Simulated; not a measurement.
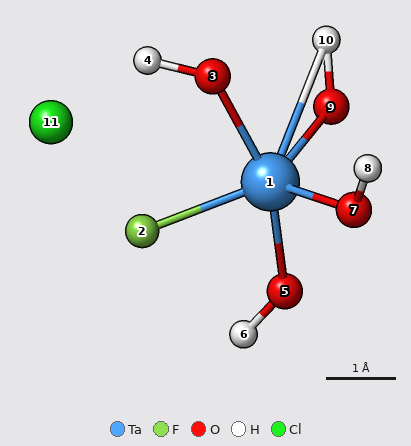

Fig. 1: The structure as given in the input (ball-and-stick view, seen at a tilt; atoms are numbered from 1 in the order of the input). Sticks mark near contacts. Bond lengths as drawn: F–Ta 2.00 Å, H–O 0.97 to 0.98 Å, H–Ta 2.55 Å and O–Ta 1.91 to 1.93 Å.

## Run report: TaH₄ClO₄F, molecular dynamics (part 1 of 5)

- system: TaH₄ClO₄F, multiplicity 2
- method: UKS PBE/def2-SVP

It belongs to a series of runs on one base structure; here: dynamics from the highest image of the converged band. Figures and captions count atoms from 1; the log counts them from 0 in places.

**What the program printed**
```
Engine: dft, aarch64-unknown-linux-gnu
Functional definition: PBE
  parameter kappa = 0.804
  parameter beta = 0.06672455060314922
  exchange = pbe_x(kappa = kappa, mu = beta*pi^2/3)
  correlation = pbe_c(beta = beta)
1451 factors; their error is unknown
mean field evaluation 1: about -24999.7602 eV, gradient 8.1e1 eV
mean field evaluation 2: about -24761.6946 eV, gradient 2.4e2 eV
mean field evaluation 4: about -25019.8480 eV, gradient 3.0e1 eV
mean field evaluation 8: about -25023.1075 eV, gradient 9.1e-1 eV
mean field evaluation 16: about -25023.0472 eV, gradient 1.8e-2 eV
mean field evaluation 32: about -25022.4482 eV, gradient 5.7e0 eV
mean field -25023.04724090 eV, -919.5800248726 hartree, gradient 8.1e-6 eV, S^2 0.751560; 8 other end points of the search recorded, 0 dependent functions left out
the calculation of the forces begins
reference -25023.04730738 eV, -919.5800273156 hartree; 38, 37 occupied and 102, 103 virtual orbitals, 1451 factors
md step     0: t =     0.00 fs  T =   300.0 K  F+E_penalty+E_count = -25023.04724090 eV  E_kin = 0.349002 eV  conserved = -25022.69823891 eV  (157 SCF iters)
these checks for a lower state are left out or cut short: starts, cluster_reference, orbital_swaps, neighbouring_geometries, increment
1451 factors; their error is unknown
mean field evaluation 64: about -25023.0338 eV, gradient 1.5e-5 eV
mean field -25023.03375553 eV, -919.5795292943 hartree, gradient 1.5e-5 eV, S^2 0.751560; 0 other end points of the search recorded, 0 dependent functions left out
the calculation of the forces begins
reference -25023.03382197 eV, -919.5795317359 hartree; 38, 37 occupied and 102, 103 virtual orbitals, 1451 factors
md step     1: t =     0.50 fs  T =   288.8 K  F+E_penalty+E_count = -25023.03375553 eV  E_kin = 0.335986 eV  conserved = -25022.69776991 eV  (39 SCF iters)
[... from here on the SCF iterations and repeated set-up lines of each step are left out, up to the last step ...]
md step     2: t =     1.00 fs  T =   260.9 K  F+E_penalty+E_count = -25023.00026000 eV  E_kin = 0.303530 eV  conserved = -25022.69672983 eV  (39 SCF iters)
md step     3: t =     1.50 fs  T =   229.6 K  F+E_penalty+E_count = -25022.96267971 eV  E_kin = 0.267058 eV  conserved = -25022.69562194 eV  (39 SCF iters)
md step     4: t =     2.00 fs  T =   208.9 K  F+E_penalty+E_count = -25022.93802978 eV  E_kin = 0.243029 eV  conserved = -25022.69500084 eV  (39 SCF iters)
md step     5: t =     2.50 fs  T =   207.0 K  F+E_penalty+E_count = -25022.93590963 eV  E_kin = 0.240759 eV  conserved = -25022.69515059 eV  (39 SCF iters)
md step     6: t =     3.00 fs  T =   222.0 K  F+E_penalty+E_count = -25022.95414865 eV  E_kin = 0.258240 eV  conserved = -25022.69590860 eV  (39 SCF iters)
md step     7: t =     3.50 fs  T =   244.3 K  F+E_penalty+E_count = -25022.98110414 eV  E_kin = 0.284256 eV  conserved = -25022.69684779 eV  (39 SCF iters)
md step     8: t =     4.00 fs  T =   261.7 K  F+E_penalty+E_count = -25023.00208903 eV  E_kin = 0.304503 eV  conserved = -25022.69758554 eV  (38 SCF iters)
md step     9: t =     4.50 fs  T =   264.4 K  F+E_penalty+E_count = -25023.00548095 eV  E_kin = 0.307582 eV  conserved = -25022.69789851 eV  (39 SCF iters)
md step    10: t =     5.00 fs  T =   248.3 K  F+E_penalty+E_count = -25022.98655322 eV  E_kin = 0.288889 eV  conserved = -25022.69766436 eV  (38 SCF iters)
md step    11: t =     5.50 fs  T =   217.1 K  F+E_penalty+E_count = -25022.94946579 eV  E_kin = 0.252597 eV  conserved = -25022.69686884 eV  (38 SCF iters)
md step    12: t =     6.00 fs  T =   181.7 K  F+E_penalty+E_count = -25022.90713671 eV  E_kin = 0.211378 eV  conserved = -25022.69575914 eV  (38 SCF iters)
md step    13: t =     6.50 fs  T =   156.5 K  F+E_penalty+E_count = -25022.87695440 eV  E_kin = 0.182040 eV  conserved = -25022.69491430 eV  (38 SCF iters)
md step    14: t =     7.00 fs  T =   152.1 K  F+E_penalty+E_count = -25022.87182657 eV  E_kin = 0.176905 eV  conserved = -25022.69492137 eV  (38 SCF iters)
md step    15: t =     7.50 fs  T =   168.2 K  F+E_penalty+E_count = -25022.89155182 eV  E_kin = 0.195711 eV  conserved = -25022.69584061 eV  (39 SCF iters)
md step    16: t =     8.00 fs  T =   193.3 K  F+E_penalty+E_count = -25022.92203624 eV  E_kin = 0.224931 eV  conserved = -25022.69710560 eV  (39 SCF iters)
md step    17: t =     8.50 fs  T =   211.2 K  F+E_penalty+E_count = -25022.94371226 eV  E_kin = 0.245716 eV  conserved = -25022.69799626 eV  (39 SCF iters)
md step    18: t =     9.00 fs  T =   210.1 K  F+E_penalty+E_count = -25022.94250666 eV  E_kin = 0.244402 eV  conserved = -25022.69810438 eV  (38 SCF iters)
md step    19: t =     9.50 fs  T =   188.2 K  F+E_penalty+E_count = -25022.91640256 eV  E_kin = 0.218968 eV  conserved = -25022.69743464 eV  (39 SCF iters)
md step    20: t =    10.00 fs  T =   154.1 K  F+E_penalty+E_count = -25022.87557940 eV  E_kin = 0.179262 eV  conserved = -25022.69631756 eV  (39 SCF iters)
md step    21: t =    10.50 fs  T =   122.0 K  F+E_penalty+E_count = -25022.83723392 eV  E_kin = 0.141944 eV  conserved = -25022.69528992 eV  (38 SCF iters)
md step    22: t =    11.00 fs  T =   105.2 K  F+E_penalty+E_count = -25022.81720770 eV  E_kin = 0.122349 eV  conserved = -25022.69485877 eV  (38 SCF iters)
md step    23: t =    11.50 fs  T =   109.2 K  F+E_penalty+E_count = -25022.82221317 eV  E_kin = 0.127018 eV  conserved = -25022.69519552 eV  (37 SCF iters)
md step    24: t =    12.00 fs  T =   129.9 K  F+E_penalty+E_count = -25022.84714845 eV  E_kin = 0.151098 eV  conserved = -25022.69605053 eV  (37 SCF iters)
md step    25: t =    12.50 fs  T =   156.2 K  F+E_penalty+E_count = -25022.87873604 eV  E_kin = 0.181746 eV  conserved = -25022.69699005 eV  (37 SCF iters)
md step    26: t =    13.00 fs  T =   175.8 K  F+E_penalty+E_count = -25022.90217279 eV  E_kin = 0.204509 eV  conserved = -25022.69766358 eV  (37 SCF iters)
md step    27: t =    13.50 fs  T =   179.6 K  F+E_penalty+E_count = -25022.90685059 eV  E_kin = 0.208991 eV  conserved = -25022.69785958 eV  (38 SCF iters)
md step    28: t =    14.00 fs  T =   165.5 K  F+E_penalty+E_count = -25022.88996338 eV  E_kin = 0.192503 eV  conserved = -25022.69746004 eV  (39 SCF iters)
md step    29: t =    14.50 fs  T =   139.1 K  F+E_penalty+E_count = -25022.85828775 eV  E_kin = 0.161778 eV  conserved = -25022.69651025 eV  (37 SCF iters)
md step    30: t =    15.00 fs  T =   113.2 K  F+E_penalty+E_count = -25022.82702755 eV  E_kin = 0.131639 eV  conserved = -25022.69538848 eV  (37 SCF iters)
md step    31: t =    15.50 fs  T =   102.2 K  F+E_penalty+E_count = -25022.81359581 eV  E_kin = 0.118838 eV  conserved = -25022.69475766 eV  (37 SCF iters)
md step    32: t =    16.00 fs  T =   113.9 K  F+E_penalty+E_count = -25022.82757399 eV  E_kin = 0.132481 eV  conserved = -25022.69509276 eV  (38 SCF iters)
md step    33: t =    16.50 fs  T =   144.0 K  F+E_penalty+E_count = -25022.86379399 eV  E_kin = 0.167579 eV  conserved = -25022.69621534 eV  (38 SCF iters)
md step    34: t =    17.00 fs  T =   178.4 K  F+E_penalty+E_count = -25022.90501367 eV  E_kin = 0.207577 eV  conserved = -25022.69743691 eV  (38 SCF iters)
md step    35: t =    17.50 fs  T =   201.2 K  F+E_penalty+E_count = -25022.93219580 eV  E_kin = 0.234080 eV  conserved = -25022.69811573 eV  (39 SCF iters)
md step    36: t =    18.00 fs  T =   203.3 K  F+E_penalty+E_count = -25022.93446119 eV  E_kin = 0.236469 eV  conserved = -25022.69799217 eV  (39 SCF iters)
md step    37: t =    18.50 fs  T =   185.9 K  F+E_penalty+E_count = -25022.91343736 eV  E_kin = 0.216262 eV  conserved = -25022.69717582 eV  (39 SCF iters)
md step    38: t =    19.00 fs  T =   159.6 K  F+E_penalty+E_count = -25022.88167574 eV  E_kin = 0.185626 eV  conserved = -25022.69604965 eV  (40 SCF iters)
md step    39: t =    19.50 fs  T =   138.8 K  F+E_penalty+E_count = -25022.85658358 eV  E_kin = 0.161430 eV  conserved = -25022.69515330 eV  (39 SCF iters)
md step    40: t =    20.00 fs  T =   135.0 K  F+E_penalty+E_count = -25022.85200493 eV  E_kin = 0.157072 eV  conserved = -25022.69493333 eV  (39 SCF iters)
md step    41: t =    20.50 fs  T =   151.2 K  F+E_penalty+E_count = -25022.87138808 eV  E_kin = 0.175928 eV  conserved = -25022.69545998 eV  (40 SCF iters)
md step    42: t =    21.00 fs  T =   180.7 K  F+E_penalty+E_count = -25022.90664033 eV  E_kin = 0.210228 eV  conserved = -25022.69641211 eV  (41 SCF iters)
md step    43: t =    21.50 fs  T =   211.1 K  F+E_penalty+E_count = -25022.94290898 eV  E_kin = 0.245564 eV  conserved = -25022.69734465 eV  (40 SCF iters)
md step    44: t =    22.00 fs  T =   230.0 K  F+E_penalty+E_count = -25022.96550446 eV  E_kin = 0.267585 eV  conserved = -25022.69791951 eV  (41 SCF iters)
md step    45: t =    22.50 fs  T =   230.0 K  F+E_penalty+E_count = -25022.96546970 eV  E_kin = 0.267538 eV  conserved = -25022.69793143 eV  (40 SCF iters)
md step    46: t =    23.00 fs  T =   211.2 K  F+E_penalty+E_count = -25022.94298700 eV  E_kin = 0.245688 eV  conserved = -25022.69729907 eV  (41 SCF iters)
md step    47: t =    23.50 fs  T =   182.4 K  F+E_penalty+E_count = -25022.90842844 eV  E_kin = 0.212240 eV  conserved = -25022.69618832 eV  (41 SCF iters)
md step    48: t =    24.00 fs  T =   158.3 K  F+E_penalty+E_count = -25022.87930351 eV  E_kin = 0.184169 eV  conserved = -25022.69513413 eV  (41 SCF iters)
md step    49: t =    24.50 fs  T =   152.2 K  F+E_penalty+E_count = -25022.87182529 eV  E_kin = 0.177013 eV  conserved = -25022.69481239 eV  (41 SCF iters)
md step    50: t =    25.00 fs  T =   167.9 K  F+E_penalty+E_count = -25022.89084996 eV  E_kin = 0.195371 eV  conserved = -25022.69547926 eV  (41 SCF iters)
md step    51: t =    25.50 fs  T =   197.2 K  F+E_penalty+E_count = -25022.92617285 eV  E_kin = 0.229463 eV  conserved = -25022.69671007 eV  (40 SCF iters)
md step    52: t =    26.00 fs  T =   224.4 K  F+E_penalty+E_count = -25022.95879936 eV  E_kin = 0.261019 eV  conserved = -25022.69778082 eV  (40 SCF iters)
md step    53: t =    26.50 fs  T =   235.3 K  F+E_penalty+E_count = -25022.97188908 eV  E_kin = 0.273701 eV  conserved = -25022.69818802 eV  (39 SCF iters)
md step    54: t =    27.00 fs  T =   224.3 K  F+E_penalty+E_count = -25022.95876586 eV  E_kin = 0.260951 eV  conserved = -25022.69781475 eV  (40 SCF iters)
md step    55: t =    27.50 fs  T =   196.1 K  F+E_penalty+E_count = -25022.92504119 eV  E_kin = 0.228188 eV  conserved = -25022.69685324 eV  (40 SCF iters)
md step    56: t =    28.00 fs  T =   163.2 K  F+E_penalty+E_count = -25022.88561477 eV  E_kin = 0.189883 eV  conserved = -25022.69573197 eV  (40 SCF iters)
md step    57: t =    28.50 fs  T =   140.0 K  F+E_penalty+E_count = -25022.85784877 eV  E_kin = 0.162856 eV  conserved = -25022.69499279 eV  (39 SCF iters)
md step    58: t =    29.00 fs  T =   136.0 K  F+E_penalty+E_count = -25022.85317054 eV  E_kin = 0.158165 eV  conserved = -25022.69500580 eV  (40 SCF iters)
md step    59: t =    29.50 fs  T =   151.1 K  F+E_penalty+E_count = -25022.87144298 eV  E_kin = 0.175726 eV  conserved = -25022.69571703 eV  (40 SCF iters)
md step    60: t =    30.00 fs  T =   176.2 K  F+E_penalty+E_count = -25022.90169691 eV  E_kin = 0.204973 eV  conserved = -25022.69672355 eV  (40 SCF iters)
md step    61: t =    30.50 fs  T =   198.2 K  F+E_penalty+E_count = -25022.92818823 eV  E_kin = 0.230610 eV  conserved = -25022.69757830 eV  (41 SCF iters)
md step    62: t =    31.00 fs  T =   205.9 K  F+E_penalty+E_count = -25022.93745222 eV  E_kin = 0.239478 eV  conserved = -25022.69797376 eV  (40 SCF iters)
md step    63: t =    31.50 fs  T =   194.0 K  F+E_penalty+E_count = -25022.92340382 eV  E_kin = 0.225660 eV  conserved = -25022.69774386 eV  (40 SCF iters)
md step    64: t =    32.00 fs  T =   166.0 K  F+E_penalty+E_count = -25022.89002011 eV  E_kin = 0.193132 eV  conserved = -25022.69688779 eV  (40 SCF iters)
md step    65: t =    32.50 fs  T =   133.5 K  F+E_penalty+E_count = -25022.85101287 eV  E_kin = 0.155299 eV  conserved = -25022.69571346 eV  (39 SCF iters)
md step    66: t =    33.00 fs  T =   111.6 K  F+E_penalty+E_count = -25022.82465325 eV  E_kin = 0.129797 eV  conserved = -25022.69485614 eV  (39 SCF iters)
md step    67: t =    33.50 fs  T =   111.0 K  F+E_penalty+E_count = -25022.82402536 eV  E_kin = 0.129131 eV  conserved = -25022.69489421 eV  (39 SCF iters)
md step    68: t =    34.00 fs  T =   131.2 K  F+E_penalty+E_count = -25022.84851153 eV  E_kin = 0.152681 eV  conserved = -25022.69583084 eV  (39 SCF iters)
md step    69: t =    34.50 fs  T =   160.5 K  F+E_penalty+E_count = -25022.88378036 eV  E_kin = 0.186703 eV  conserved = -25022.69707778 eV  (39 SCF iters)
md step    70: t =    35.00 fs  T =   182.7 K  F+E_penalty+E_count = -25022.91051987 eV  E_kin = 0.212567 eV  conserved = -25022.69795246 eV  (38 SCF iters)
md step    71: t =    35.50 fs  T =   186.4 K  F+E_penalty+E_count = -25022.91490777 eV  E_kin = 0.216822 eV  conserved = -25022.69808530 eV  (39 SCF iters)
md step    72: t =    36.00 fs  T =   169.5 K  F+E_penalty+E_count = -25022.89464074 eV  E_kin = 0.197171 eV  conserved = -25022.69746980 eV  (39 SCF iters)
md step    73: t =    36.50 fs  T =   140.0 K  F+E_penalty+E_count = -25022.85922085 eV  E_kin = 0.162833 eV  conserved = -25022.69638781 eV  (39 SCF iters)
md step    74: t =    37.00 fs  T =   111.8 K  F+E_penalty+E_count = -25022.82544870 eV  E_kin = 0.130106 eV  conserved = -25022.69534316 eV  (39 SCF iters)
md step    75: t =    37.50 fs  T =    98.5 K  F+E_penalty+E_count = -25022.80949134 eV  E_kin = 0.114627 eV  conserved = -25022.69486464 eV  (40 SCF iters)
md step    76: t =    38.00 fs  T =   106.2 K  F+E_penalty+E_count = -25022.81877720 eV  E_kin = 0.123600 eV  conserved = -25022.69517704 eV  (40 SCF iters)
md step    77: t =    38.50 fs  T =   131.1 K  F+E_penalty+E_count = -25022.84855600 eV  E_kin = 0.152503 eV  conserved = -25022.69605258 eV  (156 SCF iters)
md step    78: t =    39.00 fs  T =   161.8 K  F+E_penalty+E_count = -25022.88522272 eV  E_kin = 0.188193 eV  conserved = -25022.69702995 eV  (40 SCF iters)
md step    79: t =    39.50 fs  T =   185.4 K  F+E_penalty+E_count = -25022.91335749 eV  E_kin = 0.215637 eV  conserved = -25022.69772024 eV  (40 SCF iters)
md step    80: t =    40.00 fs  T =   192.6 K  F+E_penalty+E_count = -25022.92200589 eV  E_kin = 0.224105 eV  conserved = -25022.69790137 eV  (41 SCF iters)
md step    81: t =    40.50 fs  T =   181.4 K  F+E_penalty+E_count = -25022.90845291 eV  E_kin = 0.210976 eV  conserved = -25022.69747679 eV  (41 SCF iters)
md step    82: t =    41.00 fs  T =   157.5 K  F+E_penalty+E_count = -25022.87970298 eV  E_kin = 0.183181 eV  conserved = -25022.69652231 eV  (41 SCF iters)
md step    83: t =    41.50 fs  T =   133.6 K  F+E_penalty+E_count = -25022.85090265 eV  E_kin = 0.155480 eV  conserved = -25022.69542253 eV  (41 SCF iters)
md step    84: t =    42.00 fs  T =   124.0 K  F+E_penalty+E_count = -25022.83906569 eV  E_kin = 0.144256 eV  conserved = -25022.69481009 eV  (39 SCF iters)
md step    85: t =    42.50 fs  T =   136.1 K  F+E_penalty+E_count = -25022.85348492 eV  E_kin = 0.158355 eV  conserved = -25022.69512953 eV  (40 SCF iters)
md step    86: t =    43.00 fs  T =   165.9 K  F+E_penalty+E_count = -25022.88924232 eV  E_kin = 0.193027 eV  conserved = -25022.69621521 eV  (41 SCF iters)
md step    87: t =    43.50 fs  T =   199.7 K  F+E_penalty+E_count = -25022.92969934 eV  E_kin = 0.232283 eV  conserved = -25022.69741617 eV  (40 SCF iters)
md step    88: t =    44.00 fs  T =   221.9 K  F+E_penalty+E_count = -25022.95623065 eV  E_kin = 0.258128 eV  conserved = -25022.69810219 eV  (41 SCF iters)
md step    89: t =    44.50 fs  T =   223.5 K  F+E_penalty+E_count = -25022.95796799 eV  E_kin = 0.259975 eV  conserved = -25022.69799327 eV  (41 SCF iters)
md step    90: t =    45.00 fs  T =   205.6 K  F+E_penalty+E_count = -25022.93639880 eV  E_kin = 0.239218 eV  conserved = -25022.69718120 eV  (40 SCF iters)
md step    91: t =    45.50 fs  T =   178.8 K  F+E_penalty+E_count = -25022.90402588 eV  E_kin = 0.207968 eV  conserved = -25022.69605826 eV  (39 SCF iters)
md step    92: t =    46.00 fs  T =   157.3 K  F+E_penalty+E_count = -25022.87817897 eV  E_kin = 0.182994 eV  conserved = -25022.69518537 eV  (41 SCF iters)
md step    93: t =    46.50 fs  T =   152.4 K  F+E_penalty+E_count = -25022.87232911 eV  E_kin = 0.177327 eV  conserved = -25022.69500254 eV  (40 SCF iters)
md step    94: t =    47.00 fs  T =   166.6 K  F+E_penalty+E_count = -25022.88938572 eV  E_kin = 0.193849 eV  conserved = -25022.69553674 eV  (40 SCF iters)
md step    95: t =    47.50 fs  T =   193.2 K  F+E_penalty+E_count = -25022.92116882 eV  E_kin = 0.224736 eV  conserved = -25022.69643241 eV  (40 SCF iters)
md step    96: t =    48.00 fs  T =   220.4 K  F+E_penalty+E_count = -25022.95366159 eV  E_kin = 0.256398 eV  conserved = -25022.69726315 eV  (39 SCF iters)
md step    97: t =    48.50 fs  T =   237.2 K  F+E_penalty+E_count = -25022.97364221 eV  E_kin = 0.275886 eV  conserved = -25022.69775601 eV  (40 SCF iters)
md step    98: t =    49.00 fs  T =   236.8 K  F+E_penalty+E_count = -25022.97326423 eV  E_kin = 0.275484 eV  conserved = -25022.69778048 eV  (40 SCF iters)
md step    99: t =    49.50 fs  T =   219.3 K  F+E_penalty+E_count = -25022.95236876 eV  E_kin = 0.255086 eV  conserved = -25022.69728238 eV  (40 SCF iters)
md step   100: t =    50.00 fs  T =   191.6 K  F+E_penalty+E_count = -25022.91920804 eV  E_kin = 0.222855 eV  conserved = -25022.69635261 eV  (40 SCF iters)
md step   101: t =    50.50 fs  T =   166.1 K  F+E_penalty+E_count = -25022.88860116 eV  E_kin = 0.193236 eV  conserved = -25022.69536554 eV  (40 SCF iters)
md step   102: t =    51.00 fs  T =   155.5 K  F+E_penalty+E_count = -25022.87584482 eV  E_kin = 0.180940 eV  conserved = -25022.69490513 eV  (39 SCF iters)
md step   103: t =    51.50 fs  T =   165.5 K  F+E_penalty+E_count = -25022.88789746 eV  E_kin = 0.192555 eV  conserved = -25022.69534269 eV  (40 SCF iters)
md step   104: t =    52.00 fs  T =   190.4 K  F+E_penalty+E_count = -25022.91801199 eV  E_kin = 0.221553 eV  conserved = -25022.69645891 eV  (40 SCF iters)
md step   105: t =    52.50 fs  T =   216.2 K  F+E_penalty+E_count = -25022.94906996 eV  E_kin = 0.251478 eV  conserved = -25022.69759174 eV  (39 SCF iters)
md step   106: t =    53.00 fs  T =   228.1 K  F+E_penalty+E_count = -25022.96351408 eV  E_kin = 0.265381 eV  conserved = -25022.69813336 eV  (40 SCF iters)
md step   107: t =    53.50 fs  T =   219.1 K  F+E_penalty+E_count = -25022.95273653 eV  E_kin = 0.254885 eV  conserved = -25022.69785195 eV  (40 SCF iters)
md step   108: t =    54.00 fs  T =   192.5 K  F+E_penalty+E_count = -25022.92086580 eV  E_kin = 0.223945 eV  conserved = -25022.69692079 eV  (40 SCF iters)
md step   109: t =    54.50 fs  T =   160.2 K  F+E_penalty+E_count = -25022.88215058 eV  E_kin = 0.186334 eV  conserved = -25022.69581654 eV  (39 SCF iters)
md step   110: t =    55.00 fs  T =   136.2 K  F+E_penalty+E_count = -25022.85355375 eV  E_kin = 0.158449 eV  conserved = -25022.69510486 eV  (39 SCF iters)
md step   111: t =    55.50 fs  T =   129.8 K  F+E_penalty+E_count = -25022.84607594 eV  E_kin = 0.150966 eV  conserved = -25022.69510995 eV  (39 SCF iters)
md step   112: t =    56.00 fs  T =   141.0 K  F+E_penalty+E_count = -25022.85977029 eV  E_kin = 0.164052 eV  conserved = -25022.69571832 eV  (39 SCF iters)
md step   113: t =    56.50 fs  T =   162.2 K  F+E_penalty+E_count = -25022.88527123 eV  E_kin = 0.188732 eV  conserved = -25022.69653908 eV  (39 SCF iters)
md step   114: t =    57.00 fs  T =   182.6 K  F+E_penalty+E_count = -25022.90962268 eV  E_kin = 0.212403 eV  conserved = -25022.69721940 eV  (39 SCF iters)
md step   115: t =    57.50 fs  T =   192.8 K  F+E_penalty+E_count = -25022.92188199 eV  E_kin = 0.224304 eV  conserved = -25022.69757838 eV  (39 SCF iters)
md step   116: t =    58.00 fs  T =   188.1 K  F+E_penalty+E_count = -25022.91631230 eV  E_kin = 0.218777 eV  conserved = -25022.69753557 eV  (39 SCF iters)
md step   117: t =    58.50 fs  T =   169.2 K  F+E_penalty+E_count = -25022.89386431 eV  E_kin = 0.196818 eV  conserved = -25022.69704599 eV  (39 SCF iters)
md step   118: t =    59.00 fs  T =   143.1 K  F+E_penalty+E_count = -25022.86270331 eV  E_kin = 0.166518 eV  conserved = -25022.69618539 eV  (39 SCF iters)
md step   119: t =    59.50 fs  T =   121.5 K  F+E_penalty+E_count = -25022.83659354 eV  E_kin = 0.141297 eV  conserved = -25022.69529622 eV  (39 SCF iters)
```

The PBE/def2-SVP dynamics run behind this (11 atoms in its input) took 13 min of wall time on 4 threads of Arm Neoverse V1, with a peak memory of 0.31 GiB. Launch command: `dft run input.yaml --threads 4 --pin off --max-ram 5120MiB --backend cpu --events-out ev --progress --plain --runs-dir out`. The host was shared with other jobs. The program was a development build.
